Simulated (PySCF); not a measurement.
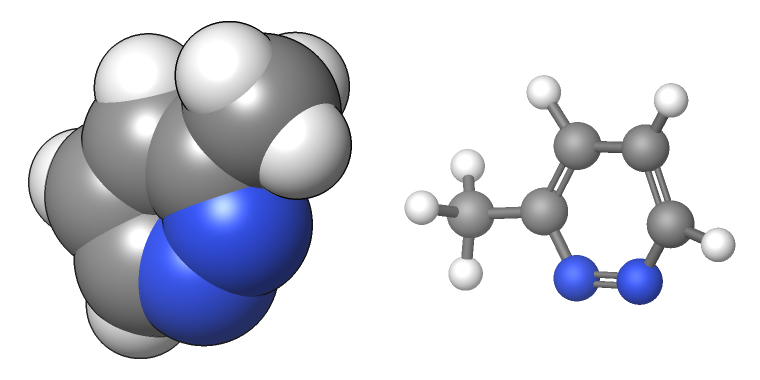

Both panels show the same species. Colours: carbon grey, nitrogen blue, hydrogen white.

Geometry: a distorted geometry made from a computed GFN2-xTB structure, not a minimum.

Give the formula.

C₅H₆N₂, 13 atoms: 5 carbon, 6 hydrogen and 2 nitrogen.

Describe its rings.

Independent rings (smallest set): 1 of 6 members, 1 of them aromatic.

Give a SMILES string for it.

Cc1cccnn1

Count the bonded pairs by element.

6 C–H, 4 C–C, 2 C–N, 1 N–N.

Run time: the PBE0/pcSseg-1 NMR shielding run behind this (13 atoms in its input) took 12 s of wall time on one thread (processor not recorded).
